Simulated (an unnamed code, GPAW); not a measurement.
# Work function of 1T-NbSSe monolayer at several levels

How far do functional and basis move the work function of 1T-NbSSe monolayer?

Method: unnamed-code plane waves; layer without images along its normal, relaxation of atoms and in-plane cell, in the first sound run; inputs show where later runs differ, in GPAW 26.7.0 and the unnamed code.

### 1. Starting point

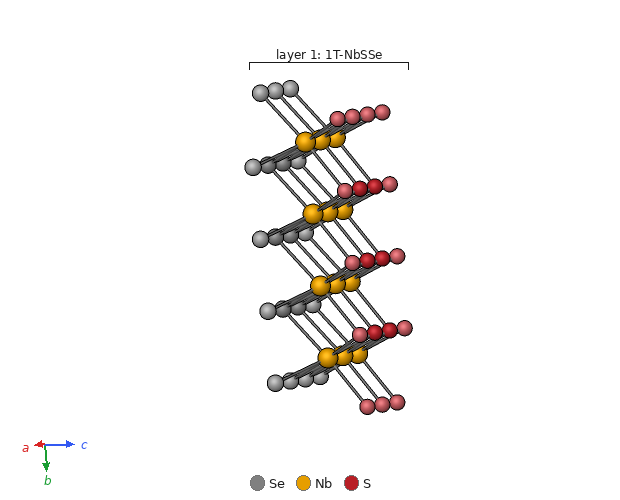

Start, viewed from the side, with the c axis across the page; selenium grey, niobium orange, sulfur red. 2×3×1 cells are drawn. Some periodic images of atoms are drawn too.

The cell holds 3 atoms: 1 Se, 1 Nb and 1 S. Cell: a = 3.405 Å, b = 3.405 Å, c = 19.463 Å, α = 90.0°, β = 90.0°, γ = 120.0°. Vacuum lies along c.

### 2. Relaxing the atoms

Forces are removed first; all later runs use this geometry.

input.yaml reads:

```yaml
crystal:
  lattice:
    - [3.405, 0.0, 0.0]
    - [-1.7025, 2.9488164999, 0.0]
    - [0.0, 0.0, 19.4627737689]
  atoms:
    - { symbol: Se, position: [0.6666666667, 0.3333333333, 0.4110411031] }
    - { symbol: Nb, position: [0.0, 0.0, 0.5058335031], spin: 1.0 }
    - { symbol: S, position: [0.3333333333, 0.6666666667, 0.5889588969] }
  periodic: [true, true, false]
magnetization:
  spin_polarized: true
kpoints:
  mp_grid: { grid: [9, 9, 1] }
hamiltonian:
  xc: pbe
scf:
  occupations: { method: fermi_dirac, width: 0.05 }
relax:
  f_tol: 0.01
  max_steps: 90
  cell: {}
```

Command:

```
$ dft run input.yaml --threads 4 --pin off --max-ram 8192MiB --backend cpu --events-out ev --progress --plain --runs-dir out
```

Numbers of over 12 decimals in the logs are rounded to 6 here.

What it wrote:

```text
Warning: crystal.periodic: the lattice vector that does not repeat stood 0.000° off the slab's normal, 19.463 Å along it as the deck builds it. The run solves the slab on a vector along the normal, 30.726 Å long, with every atom where it was (on the deck's vector they left 16.00 Å outside them, and the widest stretch free of ions among them is 1.84 Å). A fractional position that the run reports is one of the run's ce [...]
crystal.periodic: the lattice vector that does not repeat stood 0.000° off the slab's normal, 19.463 Å along it as the deck builds it. The run solves the slab on a vector along the normal, 30.726 Å long, with every atom where it was (on the deck's vector they left 16.00 Å outside them, and the widest stretch free of ions among them is 1.84 Å). A fractional position that the run reports is one of the run's cell, which [...]
Engine: dft, aarch64-unknown-linux-gnu
Pseudopotentials: kind: paw
Pseudopotential: Se, paw, valence charge 16, recommended cutoff 420 eV (normal), Se.paw
Pseudopotential: Nb, paw, valence charge 13, recommended cutoff 420 eV (normal), Nb.paw
Pseudopotential: S, paw, valence charge 6, recommended cutoff 420 eV (normal), S.paw
Functional definition: PBE
  parameter kappa = 0.804
  parameter beta = 0.066725
  exchange = pbe_x(kappa = kappa, mu = beta*pi^2/3)
  correlation = pbe_c(beta = beta)
Crystal: 3 atoms, lattice volume = 308.507 Å³
Basis set: ecut = 420 eV, 6007 PW (Γ), exchange–correlation on 48×48×432 points (8 copies of the dense FFT grid, shifted against one another)
Bands: 22, of which v1, the nominal top of the filled ones, is band 18 counted from 1 (17 counted from 0)
Symmetry: 6 space group operations
Space group: P3m1 (ITA 156), of the structure as read, at distance tolerance 6.8e-5 Å
Magnetic group: BNS 156.49 (UNI 1279), of the structure as read, at distance tolerance 6.8e-5 Å
k-points: 12 of 81 (time reversal used)
Non-local potential: Se, projectors of the file, l = 0: 2, l = 1: 2, l = 2: 3, l = 3: 1
Non-local potential: Nb, projectors of the file, l = 0: 3, l = 1: 2, l = 2: 2, l = 3: 1
Non-local potential: S, projectors of the file, l = 0: 2, l = 1: 2, l = 2: 2
PAW form: soft (Blöchl's): semilocal exchange-correlation on the pseudo side does not see the compensation charge
PAW one-centre angular grid: Se, 590 points (default); XC on 64 Gauss nodes
PAW one-centre angular grid: Nb, 590 points (default); XC on 64 Gauss nodes
PAW one-centre angular grid: S, 110 points (default); XC on 64 Gauss nodes
Initial density: superposition of atomic densities (neutral atoms: chi_scale 0, normalization atom)
Starting moments: Σ|m| = 1 μB on 1 of 3 sites
Initial wavefunctions: pseudopotential atomic-orbital guess
Functional: x = pbe(κ = 0.804, μ = 0.219515), c = pbe(β = 0.066725)
SCF iter   1: F=—  HF=-10926.371715 eV  |F-HF|=—  |Δ(HF+E_count)|=         —  Δρ=1.62e-2 (↑1.62e-2 ↓1.24e-2)  dr2=4.28e0  dr2_m=3.68e-2  M=0.519 μB ∫|m|=0.693 μB  β_m=0.30  ethr=3.10e-3  ⟨swp⟩=14.1  Hψ=4028  notcnv=0
Mixer restart at iter 1: flushing history
preconditioner: auto → LDOS  [metal: Δε(μ)=0.088 eV  Ē_g=7.967 eV  σ=0.050 eV  W_gap=0.41  n_scr=18 (ndim 8)  ℏωp=8.7 eV  f_vac=0.757  D(μ)=1.30/eV (n_scr^D=8)]
spin=Collinear: LDOS preconditioning applied to the charge; magnetization (m = ρ↑ − ρ↓) channel mixes plain (no charge-response kernel on spin).
SCF iter   2: F=—  HF=-10925.983057 eV  |F-HF|=—  |Δ(HF+E_count)|=   3.89e-1  Δρ=9.68e-3 (↑9.68e-3 ↓7.28e-3)  dr2=1.33e0  dr2_m=1.85e-2  M=0.493 μB ∫|m|=0.659 μB  β_m=0.47  ethr=3.10e-3  ⟨swp⟩=3.8  Hψ=1364  notcnv=0  defer=1
SCF iter   3: F=—  HF=-10925.989373 eV  |F-HF|=—  |Δ(HF+E_count)|=   6.32e-3  Δρ=2.63e-3 (↑2.63e-3 ↓2.57e-3)  dr2=3.24e-2  dr2_m=3.49e-3  M=0.440 μB ∫|m|=0.572 μB  β_m=0.63  ethr=3.10e-3  ⟨swp⟩=3.6  Hψ=1173  notcnv=0  defer=1
SCF iter   4: F=—  HF=-10926.024757 eV  |F-HF|=—  |Δ(HF+E_count)|=         —  Δρ=2.05e-3 (↑2.05e-3 ↓1.57e-3)  dr2=2.61e-3  dr2_m=8.96e-3  M=0.269 μB ∫|m|=0.340 μB  β_m=0.63  ethr=9.25e-5  ⟨swp⟩=3.6  Hψ=1346  notcnv=0
SCF iter   5: F=—  HF=-10926.025857 eV  |F-HF|=—  |Δ(HF+E_count)|=   1.10e-3  Δρ=1.05e-3 (↑1.05e-3 ↓1.04e-3)  dr2=3.58e-4  dr2_m=3.07e-3  M=0.223 μB ∫|m|=0.271 μB  β_m=0.82  ethr=7.47e-6  ⟨swp⟩=3.1  Hψ=1108  notcnv=0
SCF iter   6: F=—  HF=-10926.027602 eV  |F-HF|=—  |Δ(HF+E_count)|=   1.75e-3  Δρ=3.80e-4 (↑3.80e-4 ↓3.74e-4)  dr2=1.57e-4  dr2_m=3.78e-4  M=0.131 μB ∫|m|=0.149 μB  β_m=0.79  ethr=1.02e-6  ⟨swp⟩=3.8  Hψ=1330  notcnv=0
SCF iter   7: F=—  HF=-10926.027926 eV  |F-HF|=—  |Δ(HF+E_count)|=   3.24e-4  Δρ=2.10e-4 (↑2.09e-4 ↓2.10e-4)  dr2=1.15e-5  dr2_m=1.22e-4  M=0.091 μB ∫|m|=0.100 μB  β_m=0.90  ethr=4.49e-7  ⟨swp⟩=3.1  Hψ=1172  notcnv=0
SCF iter   8: F=—  HF=-10926.028188 eV  |F-HF|=—  |Δ(HF+E_count)|=   2.62e-4  Δρ=7.97e-5 (↑7.55e-5 ↓7.97e-5)  dr2=2.00e-5  dr2_m=1.48e-5  M=0.028 μB ∫|m|=0.029 μB  β_m=0.95  ethr=3.28e-8  ⟨swp⟩=5.1  Hψ=1755  notcnv=0
SCF iter   9: F=—  HF=-10926.028218 eV  |F-HF|=—  |Δ(HF+E_count)|=   3.03e-5  Δρ=2.89e-5 (↑2.57e-5 ↓2.89e-5)  dr2=5.99e-6  dr2_m=1.70e-6  M=0.000 μB ∫|m|=0.002 μB  β_m=0.97  ethr=3.28e-8  ⟨swp⟩=3.6  Hψ=1225  notcnv=0
SCF iter  10: F=—  HF=-10926.028220 eV  |F-HF|=—  |Δ(HF+E_count)|=   2.40e-6  Δρ=1.53e-5 (↑1.43e-5 ↓1.53e-5)  dr2=1.12e-6  dr2_m=4.52e-7  M=-0.006 μB ∫|m|=0.006 μB  β_m=0.82  ethr=1.71e-8  ⟨swp⟩=3.0  Hψ=1134  notcnv=0
SCF iter  11: F=—  HF=-10926.028221 eV  |F-HF|=—  |Δ(HF+E_count)|=   5.63e-7  Δρ=4.76e-6 (↑3.57e-6 ↓4.76e-6)  dr2=2.65e-8  dr2_m=4.35e-8  M=-0.002 μB ∫|m|=0.002 μB  β_m=0.82  ethr=3.19e-9  ⟨swp⟩=3.2  Hψ=1215  notcnv=0
SCF iter  12: F=—  HF=-10926.028221 eV  |F-HF|=—  |Δ(HF+E_count)|=   1.22e-7  Δρ=6.96e-7 (↑6.22e-7 ↓6.96e-7)  dr2=2.60e-9  dr2_m=4.48e-10  M=-0.000 μB ∫|m|=0.000 μB  β_m=0.91  ethr=7.57e-11  ⟨swp⟩=4.1  Hψ=1416  notcnv=0
SCF iter  13: F=—  HF=-10926.028221 eV  |F-HF|=—  |Δ(HF+E_count)|=   1.71e-8  Δρ=3.38e-7 (↑2.47e-7 ↓3.38e-7)  dr2=4.31e-10  dr2_m=1.66e-10  M=0.000 μB ∫|m|=0.000 μB  β_m=0.79  ethr=7.42e-12  ⟨swp⟩=3.2  Hψ=1180  notcnv=0
SCF iter  14: F=-10926.028221 eV  HF=-10926.028221 eV  |F-HF|=8.95e-10  |Δ(HF+E_count)|=   2.48e-9  Δρ=6.58e-8 (↑6.58e-8 ↓6.58e-8)  dr2=1.42e-11  dr2_m=8.26e-12  M=0.000 μB ∫|m|=0.000 μB  ethr=1.23e-12  ⟨swp⟩=1.4  Hψ=1851  notcnv=0
[...]
SCF iter  10: F=-10926.192806 eV  HF=-10926.192806 eV  |F-HF|=1.03e-8  |Δ(HF+E_count)|=   1.70e-8  Δρ=5.17e-7 (↑5.17e-7 ↓4.26e-7)  dr2=3.97e-9  dr2_m=2.57e-10  M=-0.000 μB ∫|m|=0.000 μB  β_m=0.88  ethr=3.42e-10  ⟨swp⟩=3.0  Hψ=1916  notcnv=0
SCF iter  11: F=-10926.192806 eV  HF=-10926.192806 eV  |F-HF|=2.19e-9  |Δ(HF+E_count)|=   1.16e-8  Δρ=1.56e-7 (↑1.37e-7 ↓1.56e-7)  dr2=3.24e-10  dr2_m=3.88e-12  M=-0.000 μB ∫|m|=0.000 μB  ethr=1.13e-11  ⟨swp⟩=2.0  Hψ=1652  notcnv=0
the starting moments were not kept: the SCF closed with an absolute magnetisation of 1.1e-5 μB, where they sum to 1 μB in size (1 site). That is at most 0.1 of that sum. Measured as dr2_m measures the in/out step, that magnetisation stands 2.3e-11 eV from none, at or under the dr2_threshold of 3.0e-7 eV: it is no larger than a step whose dr2_m would equal this threshold.
SCF 3 converged in 11 iterations: F = -10926.192806 eV  dr2 = 3.24e-10
relax step   3: F+E_penalty+E_count = -10926.19280589 eV  Δ(F+E_penalty+E_count) = -7.622e-2 eV  max|allowed force component| = 1.212e-1 eV/Å  Δτ_max = 0.0729 Å  P = -0.254 N/m  Ω = 314.008 Å³  energy of the carried Pulay correction = -9.483e-5 eV  fix = [c, alpha, beta]  reactions: c -0.000 N/m  (11 SCF iters, dr2 threshold 3.00e-7 eV, accepted)
[...]
relax step   4: F+E_penalty+E_count = -10926.19368380 eV  Δ(F+E_penalty+E_count) = -8.779e-4 eV  max|allowed force component| = 1.745e-2 eV/Å  Δτ_max = 0.0079 Å  P = -0.026 N/m  Ω = 314.110 Å³  energy of the carried Pulay correction = -9.658e-5 eV  fix = [c, alpha, beta]  reactions: c -0.000 N/m  (6 SCF iters, dr2 threshold 3.00e-7 eV, accepted)
[...]
relax step   5: F+E_penalty+E_count = -10926.19369695 eV  Δ(F+E_penalty+E_count) = -1.315e-5 eV  max|allowed force component| = 9.283e-4 eV/Å  Δτ_max = 0.0012 Å  P = -0.001 N/m  Ω = 314.144 Å³  energy of the carried Pulay correction = -9.715e-5 eV  fix = [c, alpha, beta]  reactions: c -0.000 N/m  (6 SCF iters, dr2 threshold 1.90e-8 eV, accepted)
Initial wavefunctions: pseudopotential atomic-orbital guess (no wavefunctions were taken with the density)
iter 1 solved again at ethr=1.95e-7 eV; its pass at ethr=3.10e-3 eV (dr2=6.81e-5 eV) is discarded
SCF iter   1: F=—  HF=-10926.189207 eV  |F-HF|=—  |Δ(HF+E_count)|=         —  Δρ=7.80e-5 (↑7.80e-5 ↓7.80e-5)  dr2=1.80e-6  dr2_m=5.59e-11  M=-0.000 μB ∫|m|=0.000 μB  β_m=0.65  ethr=1.95e-7  ⟨swp⟩=5.8  Hψ=6178  notcnv=0
preconditioner: auto → LDOS  [metal: Δε(μ)=0.055 eV  Ē_g=7.786 eV  σ=0.050 eV  W_gap=0.27  n_scr=14 (ndim 8)  ℏωp=8.6 eV  f_vac=0.773  D(μ)=2.75/eV (n_scr^D=12)]
spin=Collinear: LDOS preconditioning applied to the charge; magnetization (m = ρ↑ − ρ↓) channel mixes plain (no charge-response kernel on spin).
SCF iter   2: F=—  HF=-10926.192797 eV  |F-HF|=—  |Δ(HF+E_count)|=   3.59e-3  Δρ=2.73e-5 (↑2.73e-5 ↓2.73e-5)  dr2=2.76e-7  dr2_m=2.82e-11  M=-0.000 μB ∫|m|=0.000 μB  β_m=0.60  ethr=5.15e-9  ⟨swp⟩=3.8  Hψ=1205  notcnv=0
SCF iter   3: F=—  HF=-10926.193692 eV  |F-HF|=—  |Δ(HF+E_count)|=   8.95e-4  Δρ=5.84e-6 (↑5.84e-6 ↓5.84e-6)  dr2=1.97e-8  dr2_m=2.46e-11  M=-0.000 μB ∫|m|=0.000 μB  β_m=0.68  ethr=7.87e-10  ⟨swp⟩=3.7  Hψ=984  notcnv=0
SCF iter   4: F=—  HF=-10926.193794 eV  |F-HF|=—  |Δ(HF+E_count)|=   1.02e-4  Δρ=3.30e-7 (↑3.30e-7 ↓3.28e-7)  dr2=7.77e-10  dr2_m=1.28e-11  M=-0.000 μB ∫|m|=0.000 μB  β_m=0.70  ethr=5.63e-11  ⟨swp⟩=4.3  Hψ=1206  notcnv=0
SCF iter   5: F=—  HF=-10926.193803 eV  |F-HF|=—  |Δ(HF+E_count)|=   8.48e-6  Δρ=1.40e-7 (↑1.40e-7 ↓1.26e-7)  dr2=8.69e-10  dr2_m=7.54e-12  M=-0.000 μB ∫|m|=0.000 μB  β_m=0.70  ethr=2.22e-12  ⟨swp⟩=5.7  Hψ=1627  notcnv=0
SCF iter   6: F=—  HF=-10926.193803 eV  |F-HF|=—  |Δ(HF+E_count)|=   2.48e-8  Δρ=9.01e-8 (↑9.01e-8 ↓7.98e-8)  dr2=3.50e-10  dr2_m=5.63e-12  M=-0.000 μB ∫|m|=0.000 μB  β_m=0.85  ethr=2.22e-12  ⟨swp⟩=2.0  Hψ=661  notcnv=0
SCF iter   7: F=—  HF=-10926.193803 eV  |F-HF|=—  |Δ(HF+E_count)|=   6.47e-9  Δρ=3.45e-8 (↑3.45e-8 ↓2.95e-8)  dr2=1.78e-11  dr2_m=1.90e-12  M=-0.000 μB ∫|m|=0.000 μB  β_m=0.79  ethr=1.00e-12  ⟨swp⟩=2.8  Hψ=802  notcnv=0
SCF iter   8: F=-10926.193803 eV  HF=-10926.193803 eV  |F-HF|=3.35e-10  |Δ(HF+E_count)|=  9.46e-10  Δρ=1.51e-8 (↑1.51e-8 ↓9.87e-9)  dr2=8.95e-13  dr2_m=3.38e-13  M=-0.000 μB ∫|m|=0.000 μB  ethr=1.00e-12  ⟨swp⟩=7.9  Hψ=3044  notcnv=0
the starting moments were not kept: the SCF closed with an absolute magnetisation of 6.0e-6 μB, where they sum to 1 μB in size (1 site). That is at most 0.1 of that sum. Measured as dr2_m measures the in/out step, that magnetisation stands 6.0e-12 eV from none, at or under the dr2_threshold of 1.7e-11 eV: it is no larger than a step whose dr2_m would equal this threshold.
SCF 6 converged in 8 iterations: F = -10926.193803 eV  dr2 = 8.95e-13
relax step   6: F+E_penalty+E_count = -10926.19380265 eV  Δ(F+E_penalty+E_count) = -1.057e-4 eV  max|allowed force component| = 9.004e-4 eV/Å  Δτ_max = 0.0000 Å  P = -0.000 N/m  Ω = 314.144 Å³  fix = [c, alpha, beta]  reactions: c -0.000 N/m  stress off target by 4.98e-4 N/m on what of the cell is left free  SCF on the basis re-selected at this cell (its energy is not comparable with the rows above)  (8 SCF iters)
basis re-selected at this cell: Δ(F+E_penalty+E_count) = -1.057e-4 eV, ΔP = +0.001 N/m vs the last step (what re-selecting the basis moved, of the pressure what is left beyond the Pulay correction that the steps carried, after the strain that the cell walked since its last selection, with what the two solves' SCF thresholds leave and, on support functions, any second-order correction that the steps lacked; it is no m [...]
SCF converged after 8 iterations
Magnetization: -0.0000 μB (17.5000 up, 17.5000 down)
Absolute magnetization: 0.0000 μB (∫|ρ↑−ρ↓|, with the PAW one-centre terms)
Spin contamination: 0.0000 ħ² per cell (⟨S²⟩ above its minimum at these occupations)
Per-site moments (μB) at R_I (Å): [(1.7489868196345402e-7, 1.081192), (-3.237980340469083e-6, 1.023609), (-1.1199314670495884e-7, 1.023609)]
Free energy (F): -10926.193803 eV
Harris-Foulkes:  -10926.193803 eV  (|F-HF|=3.35e-10)
Internal energy: -10926.172034 eV  (E = F + TS)
E sigma→0 (E₀):  -10926.182918 eV
Entropy (-TS):   -0.021768 eV (-7.256 meV/atom)
Fermi energy:    -5.143491 eV
--- Per-component energies (eV) ---
  E_band       = -1049.358156
  E_kinetic    = 617.969386
  E_local      = -70450.550799  (includes V_loc(G=0)·N_el)
  E_nonlocal   = -448.716817
  E_hartree    = 34761.391726
  E_xc         = -376.582766
  E_vxc        = -398.151252  (∫ρ·V_xc dr)
  E_paw        = -5584.435252  (= ΣΔE_a)
  E_vpaw       = 107.308493  (= ΣTr[D̂ρ^β])
  E_aug_tail   = -0.000580  (compensation charges beyond the density's cutoff)
  E_ewald      = 30554.753068
  E_smearing   = -0.021768  (= −TS)
  E_closure    = 0.000000  (closes the sum)
  Σ components = -10926.193803   (vs F -10926.193803, Δ=0.00e0)
--- Forces (eV/Å), atoms counted from 1 ---
  atom   1  Se     0.00000000     0.00000000    -0.00040381
  atom   2  Nb    -0.00000000    -0.00000000     0.00090067
  atom   3  S      0.00000000    -0.00000000    -0.00049590
  max |Σ_I F_I| component: 9.69e-7 eV/Å
--- 2D stress c σ (N/m, compression-positive) ---
       -0.000498       0.000000       0.000000
        0.000000      -0.000498      -0.000000
        0.000000      -0.000000      -0.000000
  P = ½ c Tr σ = -0.0005 N/m
--- Relaxed structure (5 steps of the walk, 5 accepted, 1 SCFs on fresh bases) ---
  F+E_penalty+E_count = -10926.19380265 eV   max|allowed force component| = 9.004e-4 eV/Å   (the final SCF, on the basis selected at the relaxed cell)
  cell:  # Å, volume = 314.1438 Å³
    - [3.435968, 0.0, 0]
    - [-1.717984, 2.975636, 0]
    - [0, 0, 30.725548]
  atoms:
    - { symbol: Se, position: [0.666667, 0.333333, 0.264608] }
    - { symbol: Nb, position: [0, 0, 0.320363] }
    - { symbol: S, position: [0.333333, 0.666667, 0.368883] }
```

It took 32 s on 4 threads of Arm Neoverse V1, shared host; peak memory 0.67 GiB; 2 min of CPU time.

Step by step:

```
step  energy less that of the first step (eV)  largest force component (eV/Å)  volume (Å³)
   1                                   0.0000                          1.3768       308.51
   2                                  -0.0884                          1.3117       308.87
   3                                  -0.1646                          0.1212       314.01
   4                                  -0.1655                          0.0175       314.11
   5                                  -0.1655                          0.0009       314.14
  6*                                  -0.1656                          0.0009       314.14
```

Relaxation steps marked * repeat the geometry before them on a plane-wave basis chosen anew for their cell, so energy and pressure can jump there.

The run keeps the 6 symmetry operations that it works with, so distortions that break them were not tested.

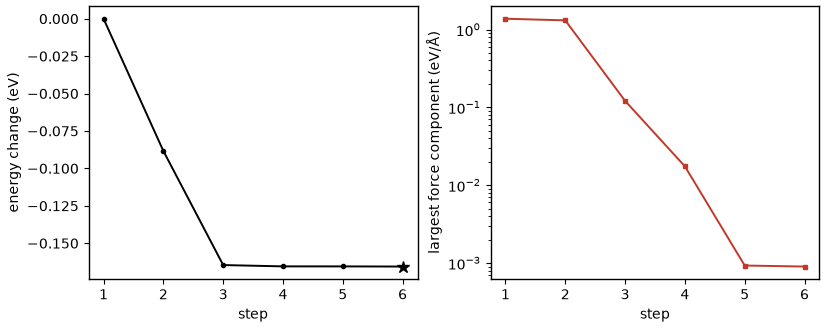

Energy and largest force along the relaxation. Stars mark steps on a basis chosen anew.

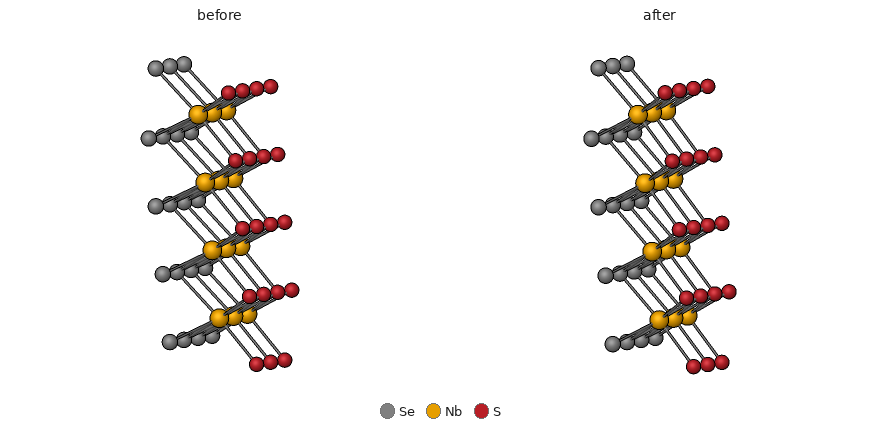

The structure before and after the relaxation, drawn at the same scale.

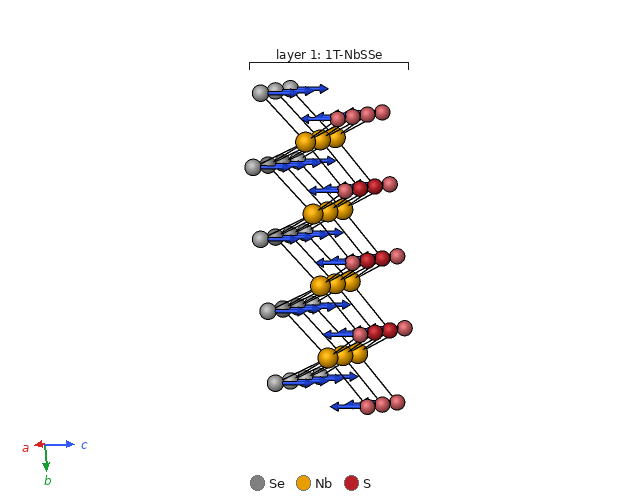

Displacements in the relaxation, exaggerated, measured against the changing cell; the longest in the cell stands for 0.13 Å. 2×3×1 cells are drawn. Some periodic images of atoms are drawn too.

```
cell as run  before  after  change
      a (Å)   3.405  3.436  +0.9 %
      b (Å)   3.405  3.436  +0.9 %
```

The atoms that moved most (Å, along periodic axes as changes of fractional coordinates times the final cell, across vacuum about the mean position):

| atom | dx | dy | dz | length |
| --- | --- | --- | --- | --- |
| Se1 | 0.000 | 0.000 | 0.130 | 0.130 |
| S3 | 0.000 | 0.000 | -0.129 | 0.129 |

Final coordinates:

```
Se Nb S
1.0
     3.43597    0.00000    0.00000
    -1.71798    2.97564    0.00000
     0.00000    0.00000   30.72555
Se Nb S
1 1 1
Cartesian
  1.7180 0.9919 8.1302
  0.0000 0.0000 9.8433
  0.0000 1.9838 11.3341
```

Numbers from this step:

```yaml
free_energy: -10926.1938 eV
smearing_term_ts: 0.02177 eV
symmetry_operations: 6
```

The relaxation lowered the energy of the cell by 0.166 eV.

[end of part 1 of 3]

[Logs are printed without paths, hosts, clocks, repeated set-up lines and the standing remarks that a program may print on its own settings, such as how far it seeks lower states.]

[Hosts, paths, dates, database ids (printed as entryN), source tags and the programs' standing remarks are cut or masked in the printed files.]
